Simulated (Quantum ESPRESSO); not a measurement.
**Core-hole calculation of the C K edge in C (Diamond, Fd-3m)**

Aim: the near-edge shape at the C K edge of C (Diamond, Fd-3m), and what the core hole does to it.

Program: Quantum ESPRESSO 7.5. Level of theory: X-ray absorption near-edge structure, plane-wave PAW LDA, one-electron final states by a Lanczos continued fraction. Results are calculated unless marked as measured.

**1. Starting point**

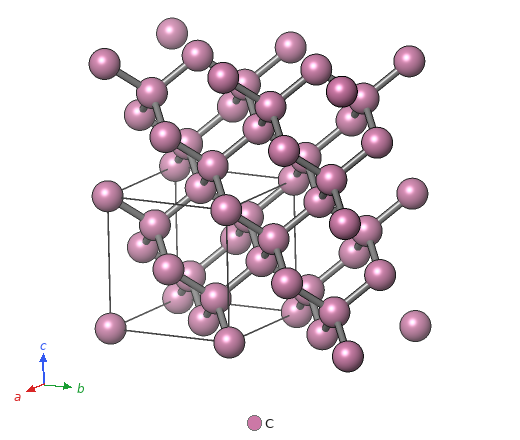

The starting structure, seen slightly off an axis (carbon pink). 1×2×2 cells are drawn. This picture shows the conventional cell, with its axes. Bonds to atoms that aren't drawn are left out. Some periodic images of atoms are drawn too.

**2. The field without a hole**

A plain self-consistent run shows whether there is a gap, which decides the set-up of the core-hole run.

The PAW data sets are made with ld1.x, with reconstruction data.

scf.in reads:

```
&control
   calculation='scf', prefix='x', pseudo_dir='../pp', outdir='tmp', tprnfor=.true.
/
&system
   ibrav=0, nat=2, ntyp=2, nbnd=8
   ecutwfc=43, ecutrho=400
   occupations='smearing', smearing='mv', degauss=0.015
/
&electrons
   conv_thr=2.0e-08, electron_maxstep=120
   mixing_beta=0.5
/
ATOMIC_SPECIES
C3 1.0 C.lda-n-kjpaw.UPF
C 1.0 C.lda-n-kjpaw.UPF
CELL_PARAMETERS angstrom
  0.00000000 1.78337000 1.78337000
  1.78337000 0.00000000 1.78337000
  1.78337000 1.78337000 0.00000000
ATOMIC_POSITIONS crystal
C3   0.75000000 0.75000000 0.75000000
C    0.50000000 0.50000000 0.50000000
K_POINTS automatic
13 13 13 0 0 0
```

Run with:

```sh
OMP_NUM_THREADS=1 mpirun --oversubscribe --bind-to none -np 8 pw.x -nk 8 -in scf.in > scf.out
```

Log:

```text
     [... banner and references ...]
using ibrav=0 with symmetry is DISCOURAGED, use correct ibrav instead

     G-vector sticks info
     --------------------

     Using Slab Decomposition

     bravais-lattice index     =            0
     lattice parameter (alat)  =       4.7660  a.u.
     unit-cell volume          =      76.5510 (a.u.)^3
     number of atoms/cell      =            2
     number of atomic types    =            2
     number of electrons       =         8.00
     number of Kohn-Sham states=            8
     kinetic-energy cutoff     =      43.0000  Ry
     charge density cutoff     =     400.0000  Ry
     scf convergence threshold =      2.0E-08
     mixing beta               =       0.5000
     number of iterations used =            8  plain     mixing
     Exchange-correlation= SLA  PZ   NOGX NOGC
                           (   1   1   0   0   0   0   0)

     celldm(1)=   4.766014  celldm(2)=   0.000000  celldm(3)=   0.000000
     celldm(4)=   0.000000  celldm(5)=   0.000000  celldm(6)=   0.000000

     crystal axes: (cart. coord. in units of alat)
               a(1) = (   0.000000   0.707107   0.707107 )
               a(2) = (   0.707107   0.000000   0.707107 )
               a(3) = (   0.707107   0.707107   0.000000 )

     reciprocal axes: (cart. coord. in units 2 pi/alat)
               b(1) = ( -0.707107  0.707107  0.707107 )
               b(2) = (  0.707107 -0.707107  0.707107 )
               b(3) = (  0.707107  0.707107 -0.707107 )

     ../pp/C.lda-n-kjpaw.UPF
     Pseudo is Projector augmented-wave + core cor, Zval =  4.0
     Shape of augmentation charge: PSQ
     Using radial grid of 1073 points,  4 beta functions with:
                l(1) =   0
                l(2) =   0
                l(3) =   1
                l(4) =   1
     Q(r) pseudized with 0 coefficients

     ../pp/C.lda-n-kjpaw.UPF
     Pseudo is Projector augmented-wave + core cor, Zval =  4.0
     Shape of augmentation charge: PSQ
     Using radial grid of 1073 points,  4 beta functions with:
                l(1) =   0
                l(2) =   0
                l(3) =   1
                l(4) =   1
     Q(r) pseudized with 0 coefficients

     atomic species   valence    mass     pseudopotential
     C3                4.00     1.00000     C ( 1.00)
     C                 4.00     1.00000     C ( 1.00)

     24 Sym. Ops. (no inversion) found

   Cartesian axes

     site n.     atom                  positions (alat units)
         1        C3     tau(   1) = (   1.0606602   1.0606602   1.0606602  )
         2        C      tau(   2) = (   0.7071068   0.7071068   0.7071068  )

     number of k points=    84  Marzari-Vanderbilt smearing, width (Ry)=  0.0150
                       cart. coord. in units 2pi/alat
        k(    1) = (   0.0000000   0.0000000   0.0000000), wk =   0.0009103
        k(    2) = (   0.0543928   0.0543928  -0.0543928), wk =   0.0072827
        k(    3) = (   0.1087857   0.1087857  -0.1087857), wk =   0.0072827
        k(    4) = (   0.1631785   0.1631785  -0.1631785), wk =   0.0072827
        k(    5) = (   0.2175713   0.2175713  -0.2175713), wk =   0.0072827
[...]
k(   82) = (  -0.0543928  -0.4895355   0.7071068), wk =   0.0218480
        k(   83) = (   0.0000000  -0.4351426   0.6527140), wk =   0.0218480
        k(   84) = (  -0.0543928  -0.3807498   0.7071068), wk =   0.0218480

     Dense  grid:    10417 G-vectors     FFT dimensions: (  32,  32,  32)

     Smooth grid:     2891 G-vectors     FFT dimensions: (  20,  20,  20)

     Initial potential from superposition of free atoms

     starting charge       7.9999, renormalised to       8.0000
     Starting wfcs are    8 randomized atomic wfcs
     Checking if some PAW data can be deallocated...

     per-process dynamical memory:    12.7 Mb

     Self-consistent Calculation

     iteration #  1     ecut=    43.00 Ry     beta= 0.50
[...]
iteration #  7     ecut=    43.00 Ry     beta= 0.50
     Davidson diagonalization with overlap
     ethr =  1.66E-09,  avg # of iterations =  1.0

     total energy              =     -35.63845258 Ry
     estimated scf accuracy    <       0.00000015 Ry

     iteration #  8     ecut=    43.00 Ry     beta= 0.50
     Davidson diagonalization with overlap
     ethr =  1.66E-09,  avg # of iterations =  2.0

     End of self-consistent calculation

          k = 0.0000 0.0000 0.0000 (   339 PWs)   bands (ev):

    -8.2287  13.1029  13.1029  13.1029  18.6488  18.6488  18.6488  26.6315

          k = 0.0544 0.0544-0.0544 (   341 PWs)   bands (ev):

    -8.0650  12.0484  12.8245  12.8245  19.0120  19.0120  19.2797  26.7448

          k = 0.1088 0.1088-0.1088 (   359 PWs)   bands (ev):

    -7.5756   9.7990  12.1962  12.1962  19.8338  19.8338  20.3289  27.0716

          k = 0.1632 0.1632-0.1632 (   359 PWs)   bands (ev):

    -6.7657   7.2153  11.5165  11.5165  20.6633  20.6633  21.1413  27.5469

          k = 0.2176 0.2176-0.2176 (   359 PWs)   bands (ev):

    -5.6482   4.6249  10.9425  10.9425  21.2086  21.2086  21.6594  28.0275

          k = 0.2720 0.2720-0.2720 (   362 PWs)   bands (ev):

[...]
k = 0.1088-0.0000 0.0000 (   343 PWs)   bands (ev):

[...]
k =-0.2720-0.3807 0.3807 (   368 PWs)   bands (ev):

[...]
k =-0.2176-0.3264 0.3264 (   366 PWs)   bands (ev):

[...]
k =-0.1632-0.2720 0.2720 (   358 PWs)   bands (ev):

[...]
k =-0.1088-0.2176 0.2176 (   362 PWs)   bands (ev):

[...]
k =-0.0544-0.1632 0.1632 (   360 PWs)   bands (ev):

[...]
k = 0.0000-0.1088 0.1088 (   353 PWs)   bands (ev):

[...]
k = 0.2176-0.0000 0.0000 (   351 PWs)   bands (ev):

[...]
k = 0.0000-0.2176 0.2176 (   361 PWs)   bands (ev):

[...]
k = 0.3264-0.0000 0.0000 (   351 PWs)   bands (ev):

[...]
k = 0.2176 0.1088 0.0000 (   355 PWs)   bands (ev):

[...]
k = 0.3264 0.1088 0.0000 (   358 PWs)   bands (ev):

[...]
k = 0.3807 0.1632-0.0544 (   360 PWs)   bands (ev):

[...]
k = 0.4351 0.2176-0.1088 (   367 PWs)   bands (ev):

[...]
k = 0.4351 0.1088 0.0000 (   357 PWs)   bands (ev):

[...]
k = 0.4895 0.1632-0.0544 (   358 PWs)   bands (ev):

[...]
k = 0.5439 0.1088 0.0000 (   360 PWs)   bands (ev):

[...]
k = 0.0000-0.5439 0.6527 (   368 PWs)   bands (ev):

[...]
k = 0.4351 0.2176 0.0000 (   360 PWs)   bands (ev):

[...]
k =-0.0544-0.3807 0.5983 (   371 PWs)   bands (ev):

[...]
k = 0.0000-0.3264 0.5439 (   373 PWs)   bands (ev):

[...]
k =-0.0544-0.4895 0.7071 (   365 PWs)   bands (ev):

    -0.0925   2.0239   5.3206   5.6963  20.5681  21.1739  27.1068  28.3931

          k = 0.0000-0.4351 0.6527 (   373 PWs)   bands (ev):

     0.8294   1.4540   4.2945   5.8823  21.1534  23.2335  26.4830  27.0564

          k =-0.0544-0.3807 0.7071 (   371 PWs)   bands (ev):

     0.5048   1.9477   4.4178   5.3985  23.1282  23.2726  25.2161  26.4271

     the Fermi energy is    15.9161 ev

!    total energy              =     -35.63845260 Ry
     total all-electron energy =      -151.247616 Ry
     estimated scf accuracy    <          6.1E-10 Ry
     smearing contrib. (-TS)   =      -0.00000000 Ry
     internal energy E=F+TS    =     -35.63845260 Ry

     The total energy is F=E-TS. E is the sum of the following terms:
     one-electron contribution =       8.47633304 Ry
     hartree contribution      =       1.92326531 Ry
     xc contribution           =      -9.30798790 Ry
     ewald contribution        =     -25.57468850 Ry
     one-center paw contrib.   =     -11.15537454 Ry

     convergence has been achieved in   8 iterations

     Forces acting on atoms (cartesian axes, Ry/au):

     atom    1 type  1   force =     0.00000000    0.00000000    0.00000000
     atom    2 type  2   force =     0.00000000    0.00000000    0.00000000

     Total force =     0.000000     Total SCF correction =     0.000000

     XML data file, charge density, pseudopotentials, collected wavefunctions

=------------------------------------------------------------------------------=
   JOB DONE.
=------------------------------------------------------------------------------=
```

Wall time 1.2 s (8 MPI ranks of Arm Neoverse V2, shared host); peak memory 0.05 GiB; 8.6 s of CPU time.

Absorbing atoms carry a label of their own (element plus a letter or digit), as the spectrum program needs them as separate species.

The mesh shows a gap of 4.12 eV, so the hole is first treated in a charged cell, without the excited electron.

**3. Spectrum without a core hole, C atom 1**

This cheap baseline ignores the attraction of the hole: it shows the absorber's empty states as they are in the ground state.

The absorber has 4 C at 1.54 Å (tetrahedral, site symmetry -43m).

xspectra.in reads:

```
&input_xspectra
   calculation='xanes_dipole', edge='K'
   prefix='x', outdir='tmp', xiabs=1, xe0=15.1608
   xonly_plot=.false., x_save_file='xanes.sav'
   xniter=3000, xcheck_conv=20, xerror=0.005
   xcoordcrys=.false., xepsilon(1)=1, xepsilon(2)=0, xepsilon(3)=0
/
&plot
   xnepoint=413, xemin=-10, xemax=45, terminator=.true., cut_occ_states=.true.
   xgamma=0.4
/
&pseudos
   filecore='../C.wfc'
/
&cut_occ
   cut_desmooth=0.1, cut_stepl=0.05, cut_stepu=0.05, cut_ierror=1e-5
/
11 11 11 0 0 0
```

Run with:

```sh
OMP_NUM_THREADS=1 mpirun --oversubscribe --bind-to none -np 8 xspectra.x -nk 8 -in xspectra.in > xspectra.out
```

Log:

```text
     [... banner and references ...]
Reading input_file

     calculation: xanes_dipole

     xepsilon  [cartesian coordinates]:   1.000000   0.000000   0.000000

     xonly_plot: FALSE
        => complete calculation: Lanczos + spectrum plot

     filecore (core-wavefunction file): ../C.wfc

     main plot parameters:
        cut_occ_states: TRUE
        gamma_mode:  constant
        -> using xgamma [eV]:  0.40
        xemin [eV]: -10.00
        xemax [eV]:  45.00
        xnepoint:  413
        xe0 [eV]:  15.160800 (energy zero read in input file)

[...]
Results of STEP 1 successfully written in x_save_file
     x_save_file name:
     ->  xanes.sav
     x_save_file version:  2

     ... End STEP 1 ...

     ... Begin STEP 2 ...

     The spectrum is calculated using the following parameters:
        xe0 [eV]:   15.1608
        the occupied states are elimintate from the spectrum
        xemin [eV]: -10.00
        xemax [eV]:  45.00
        xnepoint:  413
        constant broadening parameter [eV]:    0.400
        Core level energy [eV]:  -284.2
         (from electron binding energy of neutral atoms in X-ray data booklet)

     Cross-section successfully written in xanes.dat

     ... End STEP 2 ...

                                END JOB XSpectra
```

Wall time 3.8 s (8 MPI ranks); peak memory 0.11 GiB; 30 s of CPU time.

The C K spectrum, C atom 1, no core hole (energy from the lowest empty level; intensity scaled to a mean of 1 over the first 20 eV; the points at xe0, where the cut of filled states can leave a spike, are interpolated):

```
E (eV)  intensity
  -2.0       0.04
  -0.5       0.07
   1.0       0.31
   2.5       0.75
   4.0       1.34
   5.5       1.18
   7.0       1.25
   8.5       1.23
  10.0       1.51
  11.5       1.06
  13.0       0.35
  14.5       0.61
  16.0       1.00
  17.5       1.09
  19.0       1.30
  20.5       0.69
  22.0       0.38
  23.5       0.37
  25.0       0.25
  26.5       0.18
  28.0       0.27
  29.5       0.19
  31.0       0.10
```

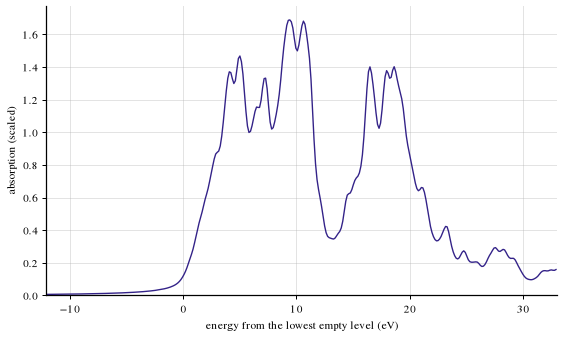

The C K edge, C atom 1, no core hole: main maxima at 5.0, 9.4 and 10.6 eV.

Main maxima below 24 eV (height): 4.1 eV (1.37), 5.0 eV (1.47), 9.4 eV (1.69), 10.6 eV (1.68), 16.5 eV (1.40), 18.0 eV (1.38) and 18.6 eV (1.40). A K edge sees empty p states; a tetrahedral site has σ* states alone, so there is no π* peak.

**4. Another broadening**

The final state's lifetime shortens with energy, so measured features broaden above the edge; the saved Lanczos coefficients are redrawn with a width that grows.

xspectra_plot.in reads:

```
&input_xspectra
   calculation='xanes_dipole', edge='K'
   prefix='x', outdir='tmp', xiabs=1, xe0=15.1608
   xonly_plot=.true., x_save_file='xanes.sav'
   xniter=3000, xcheck_conv=20, xerror=0.005
   xcoordcrys=.false., xepsilon(1)=1, xepsilon(2)=0, xepsilon(3)=0
/
&plot
   xnepoint=413, xemin=-10, xemax=45, terminator=.true., cut_occ_states=.true.
   gamma_mode='variable', gamma_energy(1)=4, gamma_energy(2)=25, gamma_value(1)=0.3, gamma_value(2)=2.5
/
&pseudos
   filecore='../C.wfc'
/
&cut_occ
   cut_desmooth=0.1, cut_stepl=0.05, cut_stepu=0.05, cut_ierror=1e-5
/
11 11 11 0 0 0
```

Run with:

```sh
OMP_NUM_THREADS=1 xspectra.x -in xspectra_plot.in > xspectra_plot.out
```

Log:

```text
     [... banner and references ...]
Reading input_file
     -------------------------------------------------------------------------

     calculation: xanes_dipole

     xonly_plot: TRUE
        => only the spectrum plot

     main plot parameters:
        cut_occ_states: TRUE
        gamma_mode:  variable
        -> first, constant up to point ( 4.00, 0.30) [eV]
        -> then, linear up to point (25.00, 2.50) [eV]
        -> finally, constant up to xemax
        xemin [eV]: -10.00
        xemax [eV]:  45.00
        xnepoint:  413
[...]
xemin [eV]: -10.00
        xemax [eV]:  45.00
        xnepoint:  413
        energy-dependent broadening parameter:
         -> first, constant up to point ( 4.00, 0.30) [eV]
         -> then, linear up to point (25.00, 2.50) [eV]
         -> finally, constant up to xemax
        Core level energy [eV]:  -284.2
         (from electron binding energy of neutral atoms in X-ray data booklet)

     Cross-section successfully written in xanes.dat

     -------------------------------------------------------------------------
                                END JOB XSpectra
     -------------------------------------------------------------------------
[key lines of the parts left out:]
Fermi level [eV]:  13.1029
```

It took 7.8 s on 1 MPI rank; peak memory 0.12 GiB.

With a Lorentzian half width 0.3 eV up to 4 eV, rising linearly to 2.5 eV at 25 eV (counted from xe0, 2.1 eV below the zero used here), the maxima are 4.9 eV (1.42), 7.2 eV (1.26), 9.4 eV (1.47) and 17.6 eV (1.03).

**5. Supercell without a hole, the energy reference**

The photon energy needs a difference of total energies, so the cell and mesh of the coming hole run are first run without a hole.

scf.in reads:

```
&control
   calculation='scf', prefix='x', pseudo_dir='../pp', outdir='tmp', tprnfor=.true.
/
&system
   ibrav=0, nat=16, ntyp=1, nbnd=36
   ecutwfc=43, ecutrho=400
   occupations='fixed'
/
&electrons
   conv_thr=1.6e-07, electron_maxstep=120
   mixing_beta=0.5
/
ATOMIC_SPECIES
C 1.0 C.lda-n-kjpaw.UPF
CELL_PARAMETERS angstrom
  0.00000000 3.56674000 3.56674000
  3.56674000 0.00000000 3.56674000
  3.56674000 3.56674000 0.00000000
ATOMIC_POSITIONS crystal
C    0.37500000 0.37500000 0.37500000
C    0.37500000 0.37500000 0.87500000
C    0.37500000 0.87500000 0.37500000
C    0.87500000 0.37500000 0.37500000
C    0.37500000 0.87500000 0.87500000
C    0.87500000 0.37500000 0.87500000
C    0.87500000 0.87500000 0.37500000
C    0.87500000 0.87500000 0.87500000
C    0.25000000 0.25000000 0.25000000
C    0.25000000 0.25000000 0.75000000
C    0.25000000 0.75000000 0.25000000
C    0.75000000 0.25000000 0.25000000
C    0.25000000 0.75000000 0.75000000
C    0.75000000 0.25000000 0.75000000
C    0.75000000 0.75000000 0.25000000
C    0.75000000 0.75000000 0.75000000
K_POINTS automatic
5 5 5 0 0 0
```

Run with:

```sh
OMP_NUM_THREADS=1 mpirun --oversubscribe --bind-to none -np 8 pw.x -nk 8 -in scf.in > scf.out
```

Log:

```text
     [... banner and references ...]
[banner, memory and clock lines left out]
Found identity + (  0.0000 -0.0000 -0.5000) symmetry
     This is a supercell, fractional translations are disabled
     using ibrav=0 with symmetry is DISCOURAGED, use correct ibrav instead

     G-vector sticks info

     bravais-lattice index     =            0
     lattice parameter (alat)  =       9.5320  a.u.
     unit-cell volume          =     612.4081 (a.u.)^3
     number of atoms/cell      =           16
[...]
atom    2 type  1   force =    -0.00000062   -0.00000062    0.00000062
     atom    3 type  1   force =    -0.00000062    0.00000062   -0.00000062
[...]
atom   15 type  1   force =    -0.00000000    0.00000000   -0.00000223
     atom   16 type  1   force =    -0.00000000    0.00000000    0.00000000

     Total force =     0.000008     Total SCF correction =     0.000015
     SCF correction compared to forces is large: reduce conv_thr to get better values

     XML data file, charge density, pseudopotentials, collected wavefunctions
[key lines of the parts left out:]
!    total energy              =    -285.10759767 Ry
convergence has been achieved in   7 iterations
```

Elapsed: 4.3 s, on 8 MPI ranks; peak memory 0.1 GiB.

Reference energy: -16462.629 eV with the cores included.

(Continued in part 2 of 3.)

[Banner, clock and machine lines of the logs are left out without a mark of their own.]

[Logs are printed without paths, hosts, clocks, repeated set-up lines and the standing remarks that a program may print on its own settings, such as how far it seeks lower states.]

[Hosts, paths, dates, database ids (printed as entryN), source tags and the programs' standing remarks are cut or masked in the printed files.]

[Lists of maxima count a maximum above −3 eV only where it reaches 4 % of the highest in the window and stands out from its surroundings by 2 % of it (1.5 % where it reaches 55 %); shoulders and weaker maxima are passed over, and of the rest the first, up to two pre-edge ones and the few strongest are named.]
